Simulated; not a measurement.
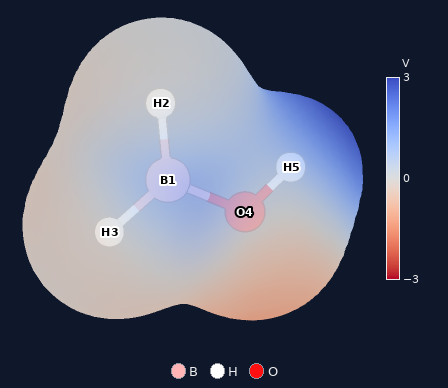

*BH$_{3}$O. The electrostatic potential painted on the density surface at 0.002 e/bohr³, seen at a tilt; red is negative and blue positive.*

Method: RKS BLYP-D4/def2-TZVP.

```xyz
5

B     0.2652   -0.0765    0.1178
H     0.1617   -0.2022    1.3100
H     1.2932    0.2238   -0.4164
O    -0.8078   -0.2747   -0.6980
H    -1.6212   -0.5171   -0.2198
```

Q: Which sites attract a positive test charge, and which a negative one?

A: A positive charge is drawn to the negative regions and a negative charge to the positive ones. The most negative region (about −1.2 V) lies over O4, the most positive (about +2.8 V) over H5. O4 is a likely acceptor of a hydrogen bond.

Cost: the BLYP-D4/def2-TZVP relaxation behind this (5 atoms in its input) took 7.6 s on one thread of Arm Neoverse V1, with a peak memory of 0.1 GiB. The host was shared with other jobs. The program was a development build.
